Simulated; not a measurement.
# States layer by layer in Ba/Nb(100)

The density of states of Ba/Nb(100), projected onto the atoms of each layer (PBE, 5 × 5 k-points in the plane). Symbols along the top name the layers, the dashed line is the Fermi level. The brightest or darkest 1 % of values share one colour.

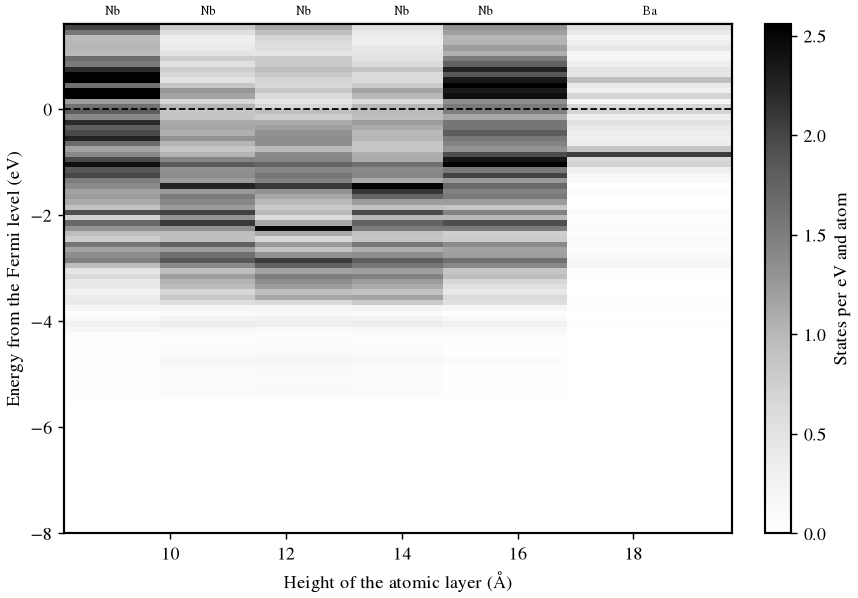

Within 1 eV of the Fermi level the Nb layer at 9.0 Å has the most states, 1.99 per eV and atom, and the Ba layer at 18.3 Å (one atom a cell, where full layers have four) the fewest, 0.56. There is one Ba atom to 43.6 Å² of surface. Ba sits on the upper face alone, on top of metal atoms; whether it would rather sit elsewhere isn't told here. The lower face is bare. Only some of the empty bands were computed, so the map stops below the last of them and may lack states near its top.

Run time: 7.8 min on 4 threads of Arm Neoverse V1, shared host (relaxation of atoms and DOS, PBE, BaNb20, 21 atoms, k-mesh 5×5×1, cutoff 420 eV).
